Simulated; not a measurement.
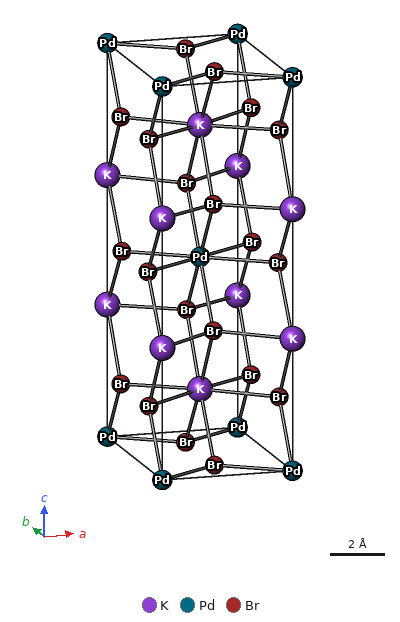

The starting structure (ball-and-stick view of the cell 2 times as large as that of the calculation, set on its symmetry axes, seen slightly off an axis).

# K2PdBr6: geometry relaxation (part 1 of 3)

System: K2PdBr6 (Immm, 9 atoms in the cell).
Method: DFT, PBEsol, plane waves, PAW.

The structure was built on a prototype by a generator; it need not be a known phase. The run did not end well.

Log:
```
basis.fft_grid_basis auto: the FFT boxes are laid along the combinations [[1, 0, 1], [0, 1, 1], [0, 0, 1]] of the cell's own vectors, 7.154, 5.072 and 8.738 Å long. The dense box has 48×36×60 points. Along the cell's own vectors, as sized, it would have 60×60×60, 2.08 times as many. Of the 8 symmetry operations that the crystal satisfies within crystal.symmetry.tolerance (time reversal apart; of a slab, those that keep its plane) the dense box along the cell's own vectors carries 8, and the one as laid loses 6 of those. basis.fft_grid_basis: typed keeps the cell's own vectors: state it where this run's energies or levels are differenced outside the engine with another run's, or held beside a run that keeps those vectors.
Engine: dft, x86_64-unknown-linux-gnu
Pseudopotentials: kind: paw
Pseudopotential: K, paw, valence charge 9, recommended cutoff 420 eV (normal), K.paw
Pseudopotential: Pd, paw, valence charge 18, recommended cutoff 420 eV (normal), Pd.paw
Pseudopotential: Br, paw, valence charge 7, recommended cutoff 420 eV (normal), Br.paw
Functional definition: PBEsol
  exchange = pbesol_x
  correlation = pbesol_c
Crystal: 9 atoms, lattice volume = 274.228 Å³
Basis set: ecut = 420 eV, 5383 PW (Γ), FFT grids on a1+a3, a2+a3, a3, exchange–correlation on 96×72×120 points (8 copies of the dense FFT grid, shifted against one another)
Bands: 48, of which v1, the nominal top of the filled ones, is band 39 counted from 1 (38 counted from 0)
Symmetry: 8 space group operations
Space group: Immm (ITA 71), of the structure as read, at distance tolerance 6.5e-5 Å
k-points: 46 of 216
Non-local potential: K, projectors of the file, l = 0: 3, l = 1: 2, l = 2: 2
Non-local potential: Pd, projectors of the file, l = 0: 2, l = 1: 2, l = 2: 2, l = 3: 1
Non-local potential: Br, projectors of the file, l = 0: 2, l = 1: 2, l = 2: 2
PAW form: soft (Blöchl's): semilocal exchange-correlation on the pseudo side does not see the compensation charge
PAW frozen core: K, regenerated for the run's functional, and the local potential with it (the file was generated under x = pbe(κ = 0.804, μ = 0.2195149727645171), c = pbe(β = 0.06672455060314922))
PAW frozen core: Pd, regenerated for the run's functional, and the local potential with it (the file was generated under x = pbe(κ = 0.804, μ = 0.2195149727645171), c = pbe(β = 0.06672455060314922))
PAW frozen core: Br, regenerated for the run's functional, and the local potential with it (the file was generated under x = pbe(κ = 0.804, μ = 0.2195149727645171), c = pbe(β = 0.06672455060314922))
PAW one-centre angular grid: K, 110 points (default); XC on 64 Gauss nodes
PAW one-centre angular grid: Pd, 590 points (default); XC on 64 Gauss nodes
PAW one-centre angular grid: Br, 110 points (default); XC on 64 Gauss nodes
Initial density: superposition of atomic densities (neutral atoms: chi_scale 0, normalization atom), corrected by the library's trained network
Initial wavefunctions: pseudopotential atomic-orbital guess
Functional: x = pbesol(κ = 0.804, μ = 0.12345679012345678), c = pbesol(β = 0.046)
SCF iter   1: F=—  HF=-26362.015057 eV  |F-HF|=—  |Δ(HF+E_count)|=         —  Δρ=1.11e-2  dr2=5.85e-1  ethr=1.77e-3  ⟨swp⟩=9.9  Hψ=10746  notcnv=0  defer=26
preconditioner: auto → LDOS  [metal: Δε(μ)=0.009 eV  Ē_g=10.720 eV  σ=0.030 eV  W_gap=0.07  n_scr=46 (ndim 8)  ℏωp=18.2 eV  f_vac=0.088  D(μ)=10.66/eV (n_scr^D=82)  β→1.0]
SCF iter   2: F=—  HF=-26361.979193 eV  |F-HF|=—  |Δ(HF+E_count)|=   3.59e-2  Δρ=4.36e-3  dr2=6.77e-2  ethr=7.50e-4  ⟨swp⟩=2.0  Hψ=2815  notcnv=0  defer=96
SCF iter   3: F=—  HF=-26361.986526 eV  |F-HF|=—  |Δ(HF+E_count)|=   7.33e-3  Δρ=3.41e-3  dr2=3.28e-2  ethr=8.68e-5  ⟨swp⟩=3.0  Hψ=3631  notcnv=0  defer=96
SCF iter   4: F=—  HF=-26361.984560 eV  |F-HF|=—  |Δ(HF+E_count)|=   1.97e-3  Δρ=9.84e-4  dr2=4.47e-3  ethr=4.20e-5  ⟨swp⟩=2.1  Hψ=2556  notcnv=0  defer=96
SCF iter   5: F=—  HF=-26361.984893 eV  |F-HF|=—  |Δ(HF+E_count)|=   3.32e-4  Δρ=3.01e-4  dr2=3.09e-4  ethr=5.72e-6  ⟨swp⟩=2.0  Hψ=2511  notcnv=0  defer=96
SCF iter   6: F=—  HF=-26361.984924 eV  |F-HF|=—  |Δ(HF+E_count)|=   3.17e-5  Δρ=1.69e-4  dr2=1.03e-4  ethr=3.96e-7  ⟨swp⟩=2.4  Hψ=3763  notcnv=0  defer=96
SCF iter   7: F=—  HF=-26361.984912 eV  |F-HF|=—  |Δ(HF+E_count)|=   1.20e-5  Δρ=5.32e-5  dr2=1.95e-5  ethr=1.32e-7  ⟨swp⟩=1.0  Hψ=2112  notcnv=0  defer=96
SCF iter   8: F=—  HF=-26361.984993 eV  |F-HF|=—  |Δ(HF+E_count)|=   8.11e-5  Δρ=2.66e-5  dr2=4.01e-6  ethr=2.50e-8  ⟨swp⟩=1.1  Hψ=2215  notcnv=0  defer=96
SCF iter   9: F=—  HF=-26361.984993 eV  |F-HF|=—  |Δ(HF+E_count)|=   3.93e-7  Δρ=4.73e-6  dr2=1.31e-7  ethr=5.14e-9  ⟨swp⟩=1.1  Hψ=2121  notcnv=0  defer=96
SCF iter  10: F=-26361.984993 eV  HF=-26361.984993 eV  |F-HF|=6.58e-9  |Δ(HF+E_count)|=   2.32e-8  Δρ=2.10e-6  dr2=1.50e-8  ethr=1.28e-10  ⟨swp⟩=4.3  Hψ=7477  notcnv=0
SCF 1 converged in 10 iterations: F = -26361.984993 eV  dr2 = 1.50e-8
  greatest PAW one-centre occupation: 0.999 electrons in one spin orbital (limit 2), on the Pd atom at site 2 (counted from 0), in its partial waves of l = 0
relax step   1: F+E_penalty+E_count = -26361.98499286 eV  Δ(F+E_penalty+E_count) = +0.000e0 eV  max|allowed force component| = 9.063e-1 eV/Å  Δτ_max = 0.0000 Å  P = -1.568 GPa  Ω = 274.228 Å³  (10 SCF iters, dr2 threshold 1.00e-7 eV, accepted)
Crystal: 9 atoms, lattice volume = 266.761 Å³
Basis set: ecut = 420 eV, 5255 PW (Γ), FFT grids on a1+a3, a2+a3, a3, exchange–correlation on 96×72×120 points (8 copies of the dense FFT grid, shifted against one another)
Initial density: handed on by an earlier stage of this run
Initial wavefunctions: those handed on with the density
iter 1 solved again at ethr=2.67e-3 eV; its pass at ethr=3.10e-3 eV (dr2=2.08e0 eV) is discarded
SCF iter   1: F=—  HF=-26363.075671 eV  |F-HF|=—  |Δ(HF+E_count)|=         —  Δρ=2.02e-2  dr2=2.08e0  ethr=2.67e-3  ⟨swp⟩=1.1  Hψ=11414  notcnv=0
preconditioner: auto → LDOS  [metal: Δε(μ)=0.013 eV  Ē_g=10.985 eV  σ=0.030 eV  W_gap=0.11  n_scr=46 (ndim 8)  ℏωp=18.5 eV  f_vac=0.087  D(μ)=8.44/eV (n_scr^D=58)  β→1.0]
SCF iter   2: F=—  HF=-26362.894506 eV  |F-HF|=—  |Δ(HF+E_count)|=   1.81e-1  Δρ=1.07e-2  dr2=3.96e-1  ethr=2.66e-3  ⟨swp⟩=2.4  Hψ=2640  notcnv=0
SCF iter   3: F=—  HF=-26362.896602 eV  |F-HF|=—  |Δ(HF+E_count)|=   2.10e-3  Δρ=6.00e-3  dr2=2.77e-1  ethr=5.07e-4  ⟨swp⟩=2.1  Hψ=3786  notcnv=0  defer=87
SCF iter   4: F=—  HF=-26362.874687 eV  |F-HF|=—  |Δ(HF+E_count)|=   2.19e-2  Δρ=2.82e-3  dr2=2.47e-2  ethr=3.55e-4  ⟨swp⟩=2.2  Hψ=3302  notcnv=0  defer=103
SCF iter   5: F=—  HF=-26362.875662 eV  |F-HF|=—  |Δ(HF+E_count)|=   9.75e-4  Δρ=4.56e-4  dr2=6.52e-4  ethr=3.17e-5  ⟨swp⟩=2.7  Hψ=3743  notcnv=0  defer=103
SCF iter   6: F=—  HF=-26362.875944 eV  |F-HF|=—  |Δ(HF+E_count)|=   2.82e-4  Δρ=1.42e-4  dr2=1.08e-4  ethr=8.36e-7  ⟨swp⟩=2.0  Hψ=3440  notcnv=0  defer=103
SCF iter   7: F=—  HF=-26362.875944 eV  |F-HF|=—  |Δ(HF+E_count)|=   4.26e-7  Δρ=6.26e-5  dr2=2.78e-5  ethr=1.38e-7  ⟨swp⟩=2.0  Hψ=3298  notcnv=0  defer=103
SCF iter   8: F=—  HF=-26362.875941 eV  |F-HF|=—  |Δ(HF+E_count)|=   2.21e-6  Δρ=2.20e-5  dr2=2.24e-6  ethr=3.57e-8  ⟨swp⟩=2.5  Hψ=3180  notcnv=0  defer=103
SCF iter   9: F=-26362.875941 eV  HF=-26362.875941 eV  |F-HF|=1.20e-7  |Δ(HF+E_count)|=   3.13e-7  Δρ=6.12e-6  dr2=1.92e-7  ethr=1.15e-9  ⟨swp⟩=4.3  Hψ=7334  notcnv=0
SCF 2 converged in 9 iterations: F = -26362.875941 eV  dr2 = 1.92e-7
relax step   2: F+E_penalty+E_count = -26362.87594091 eV  Δ(F+E_penalty+E_count) = -8.909e-1 eV  max|allowed force component| = 5.533e-1 eV/Å  Δτ_max = 0.1953 Å  P = -0.435 GPa  Ω = 266.761 Å³  energy of the carried Pulay correction = +6.062e-4 eV  (9 SCF iters, dr2 threshold 9.00e-7 eV, accepted)
[... from here on the SCF iterations and repeated set-up lines of each step are left out, up to the last step ...]
SCF 3 converged in 9 iterations: F = -26363.237339 eV  dr2 = 2.16e-7
relax step   3: F+E_penalty+E_count = -26363.23733900 eV  Δ(F+E_penalty+E_count) = -3.614e-1 eV  max|allowed force component| = 3.520e-1 eV/Å  Δτ_max = 0.1951 Å  P = +1.508 GPa  Ω = 264.643 Å³  energy of the carried Pulay correction = +7.812e-4 eV  (9 SCF iters, dr2 threshold 9.00e-7 eV, accepted)
SCF 4 converged in 9 iterations: F = -26363.451870 eV  dr2 = 4.10e-7
relax step   4: F+E_penalty+E_count = -26363.45186952 eV  Δ(F+E_penalty+E_count) = -2.145e-1 eV  max|allowed force component| = 3.447e-1 eV/Å  Δτ_max = 0.1500 Å  P = +1.600 GPa  Ω = 276.836 Å³  energy of the carried Pulay correction = -2.078e-4 eV  (9 SCF iters, dr2 threshold 9.00e-7 eV, accepted)
SCF 5 converged in 8 iterations: F = -26363.591408 eV  dr2 = 8.12e-7
relax step   5: F+E_penalty+E_count = -26363.59140803 eV  Δ(F+E_penalty+E_count) = -1.395e-1 eV  max|allowed force component| = 2.168e-1 eV/Å  Δτ_max = 0.0619 Å  P = -0.383 GPa  Ω = 292.251 Å³  energy of the carried Pulay correction = -1.397e-3 eV  (8 SCF iters, dr2 threshold 9.00e-7 eV, accepted)
SCF 6 converged in 11 iterations: F = -26363.643140 eV  dr2 = 7.53e-8
relax step   6: F+E_penalty+E_count = -26363.64313995 eV  Δ(F+E_penalty+E_count) = -5.173e-2 eV  max|allowed force component| = 1.756e-1 eV/Å  Δτ_max = 0.0475 Å  P = +0.310 GPa  Ω = 294.916 Å³  energy of the carried Pulay correction = -1.597e-3 eV  (11 SCF iters, dr2 threshold 9.00e-7 eV, accepted)
SCF 7 converged in 9 iterations: F = -26363.658702 eV  dr2 = 7.52e-7
relax step   7: F+E_penalty+E_count = -26363.65870241 eV  Δ(F+E_penalty+E_count) = -1.556e-2 eV  max|allowed force component| = 5.669e-2 eV/Å  Δτ_max = 0.0424 Å  P = -0.023 GPa  Ω = 294.325 Å³  energy of the carried Pulay correction = -1.553e-3 eV  (9 SCF iters, dr2 threshold 9.00e-7 eV, accepted)
SCF 8 converged in 10 iterations: F = -26363.665596 eV  dr2 = 7.66e-8
relax step   8: F+E_penalty+E_count = -26363.66559604 eV  Δ(F+E_penalty+E_count) = -6.894e-3 eV  max|allowed force component| = 5.786e-2 eV/Å  Δτ_max = 0.0204 Å  P = -0.075 GPa  Ω = 293.631 Å³  energy of the carried Pulay correction = -1.501e-3 eV  (10 SCF iters, dr2 threshold 2.26e-7 eV, accepted)
SCF 9 converged in 10 iterations: F = -26363.750372 eV  dr2 = 3.57e-7
relax step   9: F+E_penalty+E_count = -26363.75037191 eV  Δ(F+E_penalty+E_count) = -8.478e-2 eV  max|allowed force component| = 8.400e-2 eV/Å  Δτ_max = 0.1016 Å  P = -0.066 GPa  Ω = 288.546 Å³  energy of the carried Pulay correction = -1.117e-3 eV  (10 SCF iters, dr2 threshold 5.05e-7 eV, accepted)
SCF 10 converged in 10 iterations: F = -26363.777235 eV  dr2 = 3.53e-7
relax step  10: F+E_penalty+E_count = -26363.77723474 eV  Δ(F+E_penalty+E_count) = -2.686e-2 eV  max|allowed force component| = 1.505e-1 eV/Å  Δτ_max = 0.0899 Å  P = -0.219 GPa  Ω = 288.844 Å³  energy of the carried Pulay correction = -1.140e-3 eV  (10 SCF iters, dr2 threshold 9.00e-7 eV, accepted)
SCF 11 converged in 11 iterations: F = -26363.629168 eV  dr2 = 1.29e-7
relax step  11: F+E_penalty+E_count = -26363.62916751 eV  Δ(F+E_penalty+E_count) = +1.481e-1 eV  max|allowed force component| = 2.569e-1 eV/Å  Δτ_max = 0.1952 Å  P = -0.552 GPa  Ω = 302.830 Å³  energy of the carried Pulay correction = -2.177e-3 eV  (11 SCF iters, dr2 threshold 9.00e-7 eV, rejected (line search))
SCF 12 converged in 14 iterations: F = -26363.789395 eV  dr2 = 2.16e-11
relax step  12: F+E_penalty+E_count = -26363.78939520 eV  Δ(F+E_penalty+E_count) = -1.216e-2 eV  max|allowed force component| = 4.760e-2 eV/Å  Δτ_max = 0.0427 Å  P = -0.284 GPa  Ω = 291.467 Å³  energy of the carried Pulay correction = -1.338e-3 eV  (14 SCF iters, accepted)
SCF 13 converged in 8 iterations: F = -26363.790921 eV  dr2 = 3.72e-7
relax step  13: F+E_penalty+E_count = -26363.79092085 eV  Δ(F+E_penalty+E_count) = -1.526e-3 eV  max|allowed force component| = 5.827e-2 eV/Å  Δτ_max = 0.0336 Å  P = +0.233 GPa  Ω = 287.416 Å³  energy of the carried Pulay correction = -1.031e-3 eV  (8 SCF iters, dr2 threshold 4.74e-7 eV, accepted)
SCF 14 converged in 8 iterations: F = -26363.793659 eV  dr2 = 2.38e-7
relax step  14: F+E_penalty+E_count = -26363.79365867 eV  Δ(F+E_penalty+E_count) = -2.738e-3 eV  max|allowed force component| = 1.870e-2 eV/Å  Δτ_max = 0.0220 Å  P = -0.048 GPa  Ω = 288.700 Å³  energy of the carried Pulay correction = -1.129e-3 eV  (8 SCF iters, dr2 threshold 3.26e-7 eV, accepted)
SCF 15 converged in 8 iterations: F = -26363.793908 eV  dr2 = 1.74e-8
relax step  15: F+E_penalty+E_count = -26363.79390846 eV  Δ(F+E_penalty+E_count) = -2.498e-4 eV  max|allowed force component| = 7.114e-3 eV/Å  Δτ_max = 0.0052 Å  P = +0.001 GPa  Ω = 288.547 Å³  energy of the carried Pulay correction = -1.118e-3 eV  (8 SCF iters, dr2 threshold 2.19e-8 eV, accepted)
SCF 16 converged in 10 iterations: F = -26363.821738 eV  dr2 = 8.27e-11
relax step  16: F+E_penalty+E_count = -26363.82173808 eV  Δ(F+E_penalty+E_count) = -2.783e-2 eV  max|allowed force component| = 6.973e-3 eV/Å  Δτ_max = 0.0000 Å  P = +0.183 GPa  Ω = 288.547 Å³  stress off target by 4.85e-1 GPa  SCF on the basis re-selected at this cell (its energy is not comparable with the rows above)  (10 SCF iters)
SCF 17 converged in 9 iterations: F = -26363.835642 eV  dr2 = 5.29e-7
relax step  17: F+E_penalty+E_count = -26363.83564210 eV  Δ(F+E_penalty+E_count) = -1.390e-2 eV  max|allowed force component| = 3.874e-2 eV/Å  Δτ_max = 0.0193 Å  P = +0.118 GPa  Ω = 293.088 Å³  energy of the carried Pulay correction = -3.793e-4 eV  (9 SCF iters, dr2 threshold 5.88e-7 eV, accepted)
SCF 18 converged in 10 iterations: F = -26363.883861 eV  dr2 = 1.91e-8
relax step  18: F+E_penalty+E_count = -26363.88386143 eV  Δ(F+E_penalty+E_count) = -4.822e-2 eV  max|allowed force component| = 2.319e-1 eV/Å  Δτ_max = 0.0926 Å  P = +0.149 GPa  Ω = 301.735 Å³  energy of the carried Pulay correction = -1.232e-3 eV  (10 SCF iters, dr2 threshold 2.17e-7 eV, accepted)
SCF 19 converged in 11 iterations: F = -26363.810859 eV  dr2 = 2.96e-7
relax step  19: F+E_penalty+E_count = -26363.81085862 eV  Δ(F+E_penalty+E_count) = +7.300e-2 eV  max|allowed force component| = 1.220e0 eV/Å  Δτ_max = 0.1765 Å  P = +0.815 GPa  Ω = 311.291 Å³  energy of the carried Pulay correction = -2.427e-3 eV  (11 SCF iters, dr2 threshold 9.00e-7 eV, rejected (line search))
SCF 20 converged in 14 iterations: F = -26363.915039 eV  dr2 = 7.66e-12
relax step  20: F+E_penalty+E_count = -26363.91503901 eV  Δ(F+E_penalty+E_count) = -3.118e-2 eV  max|allowed force component| = 2.808e-1 eV/Å  Δτ_max = 0.0626 Å  P = -0.005 GPa  Ω = 307.876 Å³  energy of the carried Pulay correction = -2.027e-3 eV  (14 SCF iters, accepted)
SCF 21 converged in 11 iterations: F = -26363.952344 eV  dr2 = 6.38e-9
relax step  21: F+E_penalty+E_count = -26363.95234403 eV  Δ(F+E_penalty+E_count) = -3.731e-2 eV  max|allowed force component| = 1.559e-1 eV/Å  Δτ_max = 0.0993 Å  P = +0.094 GPa  Ω = 314.312 Å³  energy of the carried Pulay correction = -2.991e-3 eV  (11 SCF iters, dr2 threshold 9.00e-7 eV, accepted)
SCF 22 converged in 6 iterations: F = -26363.961793 eV  dr2 = 5.71e-7
relax step  22: F+E_penalty+E_count = -26363.96179301 eV  Δ(F+E_penalty+E_count) = -9.449e-3 eV  max|allowed force component| = 1.051e-1 eV/Å  Δτ_max = 0.0195 Å  P = +0.071 GPa  Ω = 316.195 Å³  energy of the carried Pulay correction = -3.294e-3 eV  (6 SCF iters, dr2 threshold 9.00e-7 eV, accepted)
SCF 23 converged in 7 iterations: F = -26363.964719 eV  dr2 = 2.18e-7
relax step  23: F+E_penalty+E_count = -26363.96471863 eV  Δ(F+E_penalty+E_count) = -2.926e-3 eV  max|allowed force component| = 8.957e-2 eV/Å  Δτ_max = 0.0748 Å  P = +0.034 GPa  Ω = 322.818 Å³  energy of the carried Pulay correction = -4.489e-3 eV  (7 SCF iters, dr2 threshold 7.07e-7 eV, accepted)
Crystal: 9 atoms, lattice volume = 319.519 Å³
Basis set: ecut = 420 eV, 6219 PW (Γ), FFT grids on a1+a3, a2+a3, a3, exchange–correlation on 96×80×120 points (8 copies of the dense FFT grid, shifted against one another)
iter 1 solved again at ethr=5.76e-4 eV; its pass at ethr=3.10e-3 eV (dr2=4.49e-1 eV) is discarded
```

Timing: the PBEsol relaxation behind this (9 atoms in its input) was stopped at its time limit after 5.7 min of wall time on 4 threads of AMD EPYC (Zen 3), with a peak memory of 1 GiB. The command was `dft run input.yaml --threads 4 --pin off --max-ram 4608MiB --backend cpu --events-out ev --progress --plain --runs-dir out`. The host was shared with other jobs. The program was a development build.
